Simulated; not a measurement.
## Molecular dynamics of C₂H₆AlNOS (part 1 of 5)

System: C₂H₆AlNOS.
Method: RKS PBE0-D4/cc-pVDZ.

It belongs to a series of runs on one base structure; here: dynamics from the highest image of the converged band. Figures and captions count atoms from 1; the log counts them from 0 in places.

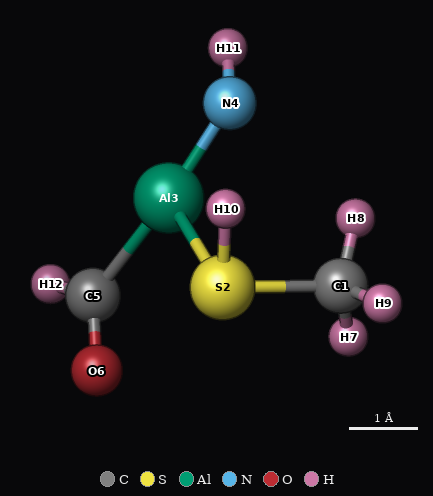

Fig. 1: The input geometry (ball-and-stick view, seen at a tilt; atoms are numbered from 1 in the order of the input). Sticks mark near contacts.

## Input file
```yaml
crystal:
  periodic: [false, false, false]
  atoms:
    - { symbol: C, position_ang: [-0.858946, -1.545157, -0.869533] }
    - { symbol: S, position_ang: [-1.341386, -0.415971, 0.484109] }
    - { symbol: Al, position_ang: [0.830339, 0.747537, 0.604697] }
    - { symbol: "N", position_ang: [1.782383, -0.619147, 0.996718] }
    - { symbol: C, position_ang: [0.183425, 2.588079, 0.005406] }
    - { symbol: O, position_ang: [-0.969926, 2.680427, -0.362862] }
    - { symbol: H, position_ang: [-0.930758, -0.967093, -1.80025] }
    - { symbol: H, position_ang: [0.177652, -1.859863, -0.684037] }
    - { symbol: H, position_ang: [-1.558981, -2.389667, -0.901162] }
    - { symbol: H, position_ang: [-0.878756, -1.210441, 1.485787] }
    - { symbol: H, position_ang: [2.796798, -0.564083, 1.111866] }
    - { symbol: H, position_ang: [0.845255, 3.50018, -0.036738] }
basis:
  gaussian: { orbitals: cc-pVDZ }
hamiltonian:
  xc: pbe0
  dispersion: d4
md:
  timestep: 0.5
  n_steps: 200
  ensemble: nve
  temperature: 300.0
  initial_velocities: maxwell_boltzmann
  seed: 5627
```

Launched with:
```bash
dft run input.yaml --threads 2 --pin off --max-ram 3072MiB --backend cpu --events-out ev --progress --plain --runs-dir out
```

## What the program printed
```
Engine: dft, x86_64-unknown-linux-gnu
Functional definition: PBE0
  parameter a = 0.25
  parameter kappa = 0.804
  parameter beta = 0.06672455060314922
  exchange = (1 - a)*pbe_x(kappa = kappa, mu = beta*pi^2/3) + a*exact_x
  correlation = pbe_c(beta = beta)
1321 factors; integrals over basis functions are off by at most 4.6e-4 eV
mean field evaluation 1: about -23111.2073 eV, gradient 8.1e1 eV
mean field evaluation 2: about -23023.4650 eV, gradient 1.6e2 eV
mean field evaluation 4: about -23125.5240 eV, gradient 1.8e1 eV
mean field evaluation 8: about -23126.2229 eV, gradient 6.0e-1 eV
mean field evaluation 16: about -23126.2750 eV, gradient 7.1e-4 eV
mean field -23126.27495975 eV, -849.8749292186 hartree, gradient 4.4e-5 eV, S^2 0.000000; 0 other end points of the search recorded, 0 dependent functions left out
the calculation of the forces begins
reference -23126.27499242 eV, -849.8749304192 hartree; 31, 31 occupied and 91, 91 virtual orbitals, 1321 factors
md step     0: t =     0.00 fs  T =   300.0 K  F+E_penalty+E_count = -23126.52492709 eV  E_kin = 0.387780 eV  conserved = -23126.13714709 eV  (32 SCF iters)
these checks for a lower state are left out or cut short: starts, cluster_reference, orbital_swaps, neighbouring_geometries, increment
1321 factors; integrals over basis functions are off by at most 4.9e-4 eV
mean field -23126.26102319 eV, -849.8744170596 hartree, gradient 2.0e-5 eV, S^2 0.000000; 0 other end points of the search recorded, 0 dependent functions left out
the calculation of the forces begins
reference -23126.26105586 eV, -849.8744182603 hartree; 31, 31 occupied and 91, 91 virtual orbitals, 1321 factors
md step     1: t =     0.50 fs  T =   289.5 K  F+E_penalty+E_count = -23126.51094335 eV  E_kin = 0.374226 eV  conserved = -23126.13671723 eV  (36 SCF iters, 3 dispersion substeps)
[... from here on the SCF iterations and repeated set-up lines of each step are left out, up to the last step ...]
md step     2: t =     1.00 fs  T =   261.9 K  F+E_penalty+E_count = -23126.47441544 eV  E_kin = 0.338506 eV  conserved = -23126.13590993 eV  (36 SCF iters, 3 dispersion substeps)
md step     3: t =     1.50 fs  T =   226.4 K  F+E_penalty+E_count = -23126.42763586 eV  E_kin = 0.292607 eV  conserved = -23126.13502881 eV  (35 SCF iters, 3 dispersion substeps)
md step     4: t =     2.00 fs  T =   193.4 K  F+E_penalty+E_count = -23126.38431127 eV  E_kin = 0.249978 eV  conserved = -23126.13433305 eV  (35 SCF iters, 3 dispersion substeps)
md step     5: t =     2.50 fs  T =   171.3 K  F+E_penalty+E_count = -23126.35537221 eV  E_kin = 0.221372 eV  conserved = -23126.13400005 eV  (29 SCF iters, 3 dispersion substeps)
md step     6: t =     3.00 fs  T =   164.0 K  F+E_penalty+E_count = -23126.34608234 eV  E_kin = 0.211982 eV  conserved = -23126.13410028 eV  (28 SCF iters, 3 dispersion substeps)
md step     7: t =     3.50 fs  T =   170.4 K  F+E_penalty+E_count = -23126.35487923 eV  E_kin = 0.220290 eV  conserved = -23126.13458938 eV  (30 SCF iters, 3 dispersion substeps)
md step     8: t =     4.00 fs  T =   184.7 K  F+E_penalty+E_count = -23126.37408213 eV  E_kin = 0.238759 eV  conserved = -23126.13532294 eV  (36 SCF iters, 3 dispersion substeps)
md step     9: t =     4.50 fs  T =   198.2 K  F+E_penalty+E_count = -23126.39224580 eV  E_kin = 0.256166 eV  conserved = -23126.13608024 eV  (36 SCF iters, 3 dispersion substeps)
md step    10: t =     5.00 fs  T =   202.1 K  F+E_penalty+E_count = -23126.39776248 eV  E_kin = 0.261174 eV  conserved = -23126.13658815 eV  (36 SCF iters, 3 dispersion substeps)
md step    11: t =     5.50 fs  T =   190.8 K  F+E_penalty+E_count = -23126.38322660 eV  E_kin = 0.246650 eV  conserved = -23126.13657641 eV  (36 SCF iters, 3 dispersion substeps)
md step    12: t =     6.00 fs  T =   165.3 K  F+E_penalty+E_count = -23126.34952555 eV  E_kin = 0.213605 eV  conserved = -23126.13592029 eV  (36 SCF iters, 3 dispersion substeps)
md step    13: t =     6.50 fs  T =   133.5 K  F+E_penalty+E_count = -23126.30742044 eV  E_kin = 0.172589 eV  conserved = -23126.13483163 eV  (36 SCF iters, 3 dispersion substeps)
md step    14: t =     7.00 fs  T =   108.4 K  F+E_penalty+E_count = -23126.27396055 eV  E_kin = 0.140083 eV  conserved = -23126.13387748 eV  (31 SCF iters, 3 dispersion substeps)
md step    15: t =     7.50 fs  T =   100.7 K  F+E_penalty+E_count = -23126.26383390 eV  E_kin = 0.130205 eV  conserved = -23126.13362909 eV  (30 SCF iters, 3 dispersion substeps)
md step    16: t =     8.00 fs  T =   113.5 K  F+E_penalty+E_count = -23126.28091197 eV  E_kin = 0.146721 eV  conserved = -23126.13419130 eV  (30 SCF iters, 3 dispersion substeps)
md step    17: t =     8.50 fs  T =   140.4 K  F+E_penalty+E_count = -23126.31663429 eV  E_kin = 0.181484 eV  conserved = -23126.13514992 eV  (35 SCF iters, 3 dispersion substeps)
md step    18: t =     9.00 fs  T =   170.2 K  F+E_penalty+E_count = -23126.35601642 eV  E_kin = 0.220039 eV  conserved = -23126.13597700 eV  (36 SCF iters, 3 dispersion substeps)
md step    19: t =     9.50 fs  T =   192.8 K  F+E_penalty+E_count = -23126.38564183 eV  E_kin = 0.249252 eV  conserved = -23126.13638978 eV  (33 SCF iters, 3 dispersion substeps)
md step    20: t =    10.00 fs  T =   202.6 K  F+E_penalty+E_count = -23126.39831845 eV  E_kin = 0.261940 eV  conserved = -23126.13637891 eV  (35 SCF iters, 3 dispersion substeps)
md step    21: t =    10.50 fs  T =   199.2 K  F+E_penalty+E_count = -23126.39360973 eV  E_kin = 0.257547 eV  conserved = -23126.13606232 eV  (35 SCF iters, 3 dispersion substeps)
md step    22: t =    11.00 fs  T =   186.1 K  F+E_penalty+E_count = -23126.37618094 eV  E_kin = 0.240606 eV  conserved = -23126.13557455 eV  (35 SCF iters, 3 dispersion substeps)
md step    23: t =    11.50 fs  T =   169.1 K  F+E_penalty+E_count = -23126.35364303 eV  E_kin = 0.218600 eV  conserved = -23126.13504324 eV  (35 SCF iters, 3 dispersion substeps)
md step    24: t =    12.00 fs  T =   154.6 K  F+E_penalty+E_count = -23126.33439226 eV  E_kin = 0.199789 eV  conserved = -23126.13460341 eV  (27 SCF iters, 3 dispersion substeps)
md step    25: t =    12.50 fs  T =   147.7 K  F+E_penalty+E_count = -23126.32535657 eV  E_kin = 0.190961 eV  conserved = -23126.13439567 eV  (28 SCF iters, 3 dispersion substeps)
md step    26: t =    13.00 fs  T =   151.0 K  F+E_penalty+E_count = -23126.32975869 eV  E_kin = 0.195234 eV  conserved = -23126.13452510 eV  (28 SCF iters, 3 dispersion substeps)
md step    27: t =    13.50 fs  T =   162.9 K  F+E_penalty+E_count = -23126.34554517 eV  E_kin = 0.210548 eV  conserved = -23126.13499751 eV  (30 SCF iters, 3 dispersion substeps)
md step    28: t =    14.00 fs  T =   177.7 K  F+E_penalty+E_count = -23126.36542318 eV  E_kin = 0.229748 eV  conserved = -23126.13567489 eV  (36 SCF iters, 3 dispersion substeps)
md step    29: t =    14.50 fs  T =   187.9 K  F+E_penalty+E_count = -23126.37913584 eV  E_kin = 0.242852 eV  conserved = -23126.13628376 eV  (36 SCF iters, 3 dispersion substeps)
md step    30: t =    15.00 fs  T =   186.6 K  F+E_penalty+E_count = -23126.37775327 eV  E_kin = 0.241250 eV  conserved = -23126.13650313 eV  (36 SCF iters, 3 dispersion substeps)
md step    31: t =    15.50 fs  T =   172.1 K  F+E_penalty+E_count = -23126.35853049 eV  E_kin = 0.222394 eV  conserved = -23126.13613685 eV  (36 SCF iters, 3 dispersion substeps)
md step    32: t =    16.00 fs  T =   148.8 K  F+E_penalty+E_count = -23126.32763595 eV  E_kin = 0.192321 eV  conserved = -23126.13531534 eV  (36 SCF iters, 3 dispersion substeps)
md step    33: t =    16.50 fs  T =   126.4 K  F+E_penalty+E_count = -23126.29790930 eV  E_kin = 0.163395 eV  conserved = -23126.13451464 eV  (36 SCF iters)
md step    34: t =    17.00 fs  T =   114.1 K  F+E_penalty+E_count = -23126.28166273 eV  E_kin = 0.147433 eV  conserved = -23126.13423022 eV  (31 SCF iters)
md step    35: t =    17.50 fs  T =   115.1 K  F+E_penalty+E_count = -23126.28338630 eV  E_kin = 0.148836 eV  conserved = -23126.13455000 eV  (31 SCF iters)
md step    36: t =    18.00 fs  T =   126.3 K  F+E_penalty+E_count = -23126.29835914 eV  E_kin = 0.163232 eV  conserved = -23126.13512697 eV  (36 SCF iters)
md step    37: t =    18.50 fs  T =   140.8 K  F+E_penalty+E_count = -23126.31758971 eV  E_kin = 0.182025 eV  conserved = -23126.13556436 eV  (36 SCF iters)
md step    38: t =    19.00 fs  T =   153.2 K  F+E_penalty+E_count = -23126.33376418 eV  E_kin = 0.198046 eV  conserved = -23126.13571849 eV  (36 SCF iters)
md step    39: t =    19.50 fs  T =   161.0 K  F+E_penalty+E_count = -23126.34374206 eV  E_kin = 0.208074 eV  conserved = -23126.13566795 eV  (33 SCF iters)
md step    40: t =    20.00 fs  T =   164.1 K  F+E_penalty+E_count = -23126.34771436 eV  E_kin = 0.212179 eV  conserved = -23126.13553584 eV  (36 SCF iters)
md step    41: t =    20.50 fs  T =   164.1 K  F+E_penalty+E_count = -23126.34745919 eV  E_kin = 0.212074 eV  conserved = -23126.13538502 eV  (36 SCF iters)
md step    42: t =    21.00 fs  T =   162.5 K  F+E_penalty+E_count = -23126.34531157 eV  E_kin = 0.210089 eV  conserved = -23126.13522262 eV  (36 SCF iters)
md step    43: t =    21.50 fs  T =   161.6 K  F+E_penalty+E_count = -23126.34390087 eV  E_kin = 0.208848 eV  conserved = -23126.13505310 eV  (36 SCF iters)
md step    44: t =    22.00 fs  T =   163.2 K  F+E_penalty+E_count = -23126.34593855 eV  E_kin = 0.211016 eV  conserved = -23126.13492274 eV  (28 SCF iters)
md step    45: t =    22.50 fs  T =   169.0 K  F+E_penalty+E_count = -23126.35343398 eV  E_kin = 0.218512 eV  conserved = -23126.13492224 eV  (29 SCF iters)
md step    46: t =    23.00 fs  T =   178.9 K  F+E_penalty+E_count = -23126.36632285 eV  E_kin = 0.231185 eV  conserved = -23126.13513820 eV  (36 SCF iters)
md step    47: t =    23.50 fs  T =   190.1 K  F+E_penalty+E_count = -23126.38127092 eV  E_kin = 0.245707 eV  conserved = -23126.13556431 eV  (36 SCF iters)
md step    48: t =    24.00 fs  T =   198.0 K  F+E_penalty+E_count = -23126.39194833 eV  E_kin = 0.255916 eV  conserved = -23126.13603243 eV  (36 SCF iters)
md step    49: t =    24.50 fs  T =   197.6 K  F+E_penalty+E_count = -23126.39169464 eV  E_kin = 0.255446 eV  conserved = -23126.13624838 eV  (36 SCF iters)
md step    50: t =    25.00 fs  T =   187.1 K  F+E_penalty+E_count = -23126.37787021 eV  E_kin = 0.241884 eV  conserved = -23126.13598641 eV  (36 SCF iters)
md step    51: t =    25.50 fs  T =   169.9 K  F+E_penalty+E_count = -23126.35495826 eV  E_kin = 0.219616 eV  conserved = -23126.13534187 eV  (36 SCF iters)
md step    52: t =    26.00 fs  T =   153.2 K  F+E_penalty+E_count = -23126.33285695 eV  E_kin = 0.198086 eV  conserved = -23126.13477097 eV  (35 SCF iters)
md step    53: t =    26.50 fs  T =   143.4 K  F+E_penalty+E_count = -23126.32010064 eV  E_kin = 0.185374 eV  conserved = -23126.13472663 eV  (35 SCF iters)
md step    54: t =    27.00 fs  T =   140.9 K  F+E_penalty+E_count = -23126.31734283 eV  E_kin = 0.182140 eV  conserved = -23126.13520324 eV  (36 SCF iters)
md step    55: t =    27.50 fs  T =   140.6 K  F+E_penalty+E_count = -23126.31743211 eV  E_kin = 0.181681 eV  conserved = -23126.13575132 eV  (35 SCF iters)
md step    56: t =    28.00 fs  T =   136.1 K  F+E_penalty+E_count = -23126.31188690 eV  E_kin = 0.175950 eV  conserved = -23126.13593678 eV  (36 SCF iters)
md step    57: t =    28.50 fs  T =   125.1 K  F+E_penalty+E_count = -23126.29737787 eV  E_kin = 0.161700 eV  conserved = -23126.13567793 eV  (36 SCF iters)
md step    58: t =    29.00 fs  T =   109.9 K  F+E_penalty+E_count = -23126.27724203 eV  E_kin = 0.142051 eV  conserved = -23126.13519124 eV  (33 SCF iters)
md step    59: t =    29.50 fs  T =    95.7 K  F+E_penalty+E_count = -23126.25849348 eV  E_kin = 0.123739 eV  conserved = -23126.13475469 eV  (36 SCF iters)
md step    60: t =    30.00 fs  T =    87.5 K  F+E_penalty+E_count = -23126.24766960 eV  E_kin = 0.113131 eV  conserved = -23126.13453872 eV  (29 SCF iters)
md step    61: t =    30.50 fs  T =    87.8 K  F+E_penalty+E_count = -23126.24811695 eV  E_kin = 0.113545 eV  conserved = -23126.13457210 eV  (30 SCF iters)
md step    62: t =    31.00 fs  T =    96.4 K  F+E_penalty+E_count = -23126.25940149 eV  E_kin = 0.124614 eV  conserved = -23126.13478776 eV  (30 SCF iters)
md step    63: t =    31.50 fs  T =   110.7 K  F+E_penalty+E_count = -23126.27822891 eV  E_kin = 0.143138 eV  conserved = -23126.13509129 eV  (28 SCF iters)
md step    64: t =    32.00 fs  T =   127.2 K  F+E_penalty+E_count = -23126.29987817 eV  E_kin = 0.164470 eV  conserved = -23126.13540813 eV  (36 SCF iters)
md step    65: t =    32.50 fs  T =   142.1 K  F+E_penalty+E_count = -23126.31942068 eV  E_kin = 0.183727 eV  conserved = -23126.13569398 eV  (35 SCF iters)
md step    66: t =    33.00 fs  T =   152.1 K  F+E_penalty+E_count = -23126.33254710 eV  E_kin = 0.196642 eV  conserved = -23126.13590513 eV  (35 SCF iters)
md step    67: t =    33.50 fs  T =   155.1 K  F+E_penalty+E_count = -23126.33640327 eV  E_kin = 0.200451 eV  conserved = -23126.13595262 eV  (35 SCF iters)
md step    68: t =    34.00 fs  T =   151.1 K  F+E_penalty+E_count = -23126.33100715 eV  E_kin = 0.195296 eV  conserved = -23126.13571107 eV  (36 SCF iters)
md step    69: t =    34.50 fs  T =   143.7 K  F+E_penalty+E_count = -23126.32093587 eV  E_kin = 0.185775 eV  conserved = -23126.13516081 eV  (36 SCF iters)
md step    70: t =    35.00 fs  T =   139.7 K  F+E_penalty+E_count = -23126.31517329 eV  E_kin = 0.180601 eV  conserved = -23126.13457277 eV  (36 SCF iters)
md step    71: t =    35.50 fs  T =   145.7 K  F+E_penalty+E_count = -23126.32272239 eV  E_kin = 0.188290 eV  conserved = -23126.13443268 eV  (30 SCF iters)
md step    72: t =    36.00 fs  T =   162.8 K  F+E_penalty+E_count = -23126.34546595 eV  E_kin = 0.210473 eV  conserved = -23126.13499294 eV  (30 SCF iters)
md step    73: t =    36.50 fs  T =   184.7 K  F+E_penalty+E_count = -23126.37466993 eV  E_kin = 0.238729 eV  conserved = -23126.13594061 eV  (35 SCF iters)
md step    74: t =    37.00 fs  T =   200.4 K  F+E_penalty+E_count = -23126.39563355 eV  E_kin = 0.258977 eV  conserved = -23126.13665662 eV  (35 SCF iters)
md step    75: t =    37.50 fs  T =   201.2 K  F+E_penalty+E_count = -23126.39685863 eV  E_kin = 0.260115 eV  conserved = -23126.13674381 eV  (36 SCF iters)
md step    76: t =    38.00 fs  T =   185.7 K  F+E_penalty+E_count = -23126.37624550 eV  E_kin = 0.240014 eV  conserved = -23126.13623164 eV  (35 SCF iters)
md step    77: t =    38.50 fs  T =   159.1 K  F+E_penalty+E_count = -23126.34102619 eV  E_kin = 0.205610 eV  conserved = -23126.13541667 eV  (36 SCF iters)
md step    78: t =    39.00 fs  T =   130.6 K  F+E_penalty+E_count = -23126.30344846 eV  E_kin = 0.168816 eV  conserved = -23126.13463221 eV  (32 SCF iters)
md step    79: t =    39.50 fs  T =   109.5 K  F+E_penalty+E_count = -23126.27560030 eV  E_kin = 0.141478 eV  conserved = -23126.13412212 eV  (31 SCF iters)
md step    80: t =    40.00 fs  T =   101.7 K  F+E_penalty+E_count = -23126.26546573 eV  E_kin = 0.131459 eV  conserved = -23126.13400678 eV  (30 SCF iters)
md step    81: t =    40.50 fs  T =   108.8 K  F+E_penalty+E_count = -23126.27489418 eV  E_kin = 0.140601 eV  conserved = -23126.13429270 eV  (31 SCF iters)
md step    82: t =    41.00 fs  T =   127.3 K  F+E_penalty+E_count = -23126.29943191 eV  E_kin = 0.164539 eV  conserved = -23126.13489287 eV  (30 SCF iters)
md step    83: t =    41.50 fs  T =   150.1 K  F+E_penalty+E_count = -23126.32972174 eV  E_kin = 0.194077 eV  conserved = -23126.13564523 eV  (36 SCF iters)
md step    84: t =    42.00 fs  T =   168.5 K  F+E_penalty+E_count = -23126.35417051 eV  E_kin = 0.217847 eV  conserved = -23126.13632340 eV  (36 SCF iters)
md step    85: t =    42.50 fs  T =   174.8 K  F+E_penalty+E_count = -23126.36264710 eV  E_kin = 0.225992 eV  conserved = -23126.13665509 eV  (36 SCF iters)
md step    86: t =    43.00 fs  T =   165.8 K  F+E_penalty+E_count = -23126.35077290 eV  E_kin = 0.214376 eV  conserved = -23126.13639698 eV  (36 SCF iters)
md step    87: t =    43.50 fs  T =   145.4 K  F+E_penalty+E_count = -23126.32348385 eV  E_kin = 0.187974 eV  conserved = -23126.13550939 eV  (36 SCF iters)
md step    88: t =    44.00 fs  T =   124.4 K  F+E_penalty+E_count = -23126.29519185 eV  E_kin = 0.160840 eV  conserved = -23126.13435204 eV  (36 SCF iters)
md step    89: t =    44.50 fs  T =   116.3 K  F+E_penalty+E_count = -23126.28391624 eV  E_kin = 0.150291 eV  conserved = -23126.13362541 eV  (29 SCF iters)
md step    90: t =    45.00 fs  T =   129.1 K  F+E_penalty+E_count = -23126.30071778 eV  E_kin = 0.166843 eV  conserved = -23126.13387433 eV  (29 SCF iters)
md step    91: t =    45.50 fs  T =   160.0 K  F+E_penalty+E_count = -23126.34175838 eV  E_kin = 0.206793 eV  conserved = -23126.13496488 eV  (29 SCF iters)
md step    92: t =    46.00 fs  T =   196.6 K  F+E_penalty+E_count = -23126.39027124 eV  E_kin = 0.254079 eV  conserved = -23126.13619204 eV  (36 SCF iters)
md step    93: t =    46.50 fs  T =   224.4 K  F+E_penalty+E_count = -23126.42692193 eV  E_kin = 0.290021 eV  conserved = -23126.13690048 eV  (36 SCF iters)
md step    94: t =    47.00 fs  T =   234.4 K  F+E_penalty+E_count = -23126.43982210 eV  E_kin = 0.302930 eV  conserved = -23126.13689254 eV  (36 SCF iters)
md step    95: t =    47.50 fs  T =   225.7 K  F+E_penalty+E_count = -23126.42803474 eV  E_kin = 0.291681 eV  conserved = -23126.13635330 eV  (36 SCF iters)
md step    96: t =    48.00 fs  T =   203.9 K  F+E_penalty+E_count = -23126.39918631 eV  E_kin = 0.263598 eV  conserved = -23126.13558837 eV  (36 SCF iters)
md step    97: t =    48.50 fs  T =   177.9 K  F+E_penalty+E_count = -23126.36486426 eV  E_kin = 0.230006 eV  conserved = -23126.13485779 eV  (32 SCF iters)
md step    98: t =    49.00 fs  T =   156.4 K  F+E_penalty+E_count = -23126.33643756 eV  E_kin = 0.202101 eV  conserved = -23126.13433672 eV  (30 SCF iters)
md step    99: t =    49.50 fs  T =   145.4 K  F+E_penalty+E_count = -23126.32209895 eV  E_kin = 0.187965 eV  conserved = -23126.13413408 eV  (30 SCF iters)
md step   100: t =    50.00 fs  T =   147.5 K  F+E_penalty+E_count = -23126.32502077 eV  E_kin = 0.190719 eV  conserved = -23126.13430132 eV  (30 SCF iters)
md step   101: t =    50.50 fs  T =   160.7 K  F+E_penalty+E_count = -23126.34253214 eV  E_kin = 0.207713 eV  conserved = -23126.13481887 eV  (31 SCF iters)
md step   102: t =    51.00 fs  T =   178.7 K  F+E_penalty+E_count = -23126.36653181 eV  E_kin = 0.230965 eV  conserved = -23126.13556643 eV  (35 SCF iters)
md step   103: t =    51.50 fs  T =   192.8 K  F+E_penalty+E_count = -23126.38554827 eV  E_kin = 0.249247 eV  conserved = -23126.13630131 eV  (35 SCF iters)
md step   104: t =    52.00 fs  T =   194.9 K  F+E_penalty+E_count = -23126.38867217 eV  E_kin = 0.251985 eV  conserved = -23126.13668738 eV  (34 SCF iters)
md step   105: t =    52.50 fs  T =   181.3 K  F+E_penalty+E_count = -23126.37074295 eV  E_kin = 0.234311 eV  conserved = -23126.13643176 eV  (35 SCF iters)
md step   106: t =    53.00 fs  T =   155.5 K  F+E_penalty+E_count = -23126.33655852 eV  E_kin = 0.201028 eV  conserved = -23126.13553020 eV  (35 SCF iters)
md step   107: t =    53.50 fs  T =   128.5 K  F+E_penalty+E_count = -23126.30051139 eV  E_kin = 0.166081 eV  conserved = -23126.13443051 eV  (34 SCF iters)
md step   108: t =    54.00 fs  T =   112.8 K  F+E_penalty+E_count = -23126.27960440 eV  E_kin = 0.145792 eV  conserved = -23126.13381237 eV  (28 SCF iters)
```

Timing: the PBE0-D4/cc-pVDZ dynamics run behind this (12 atoms in its input) took 5.4 min of wall time on 2 threads of AMD EPYC 9R45 (Zen 5), with a peak memory of 0.32 GiB. The host was shared, so the time is rough. The program was a development build.
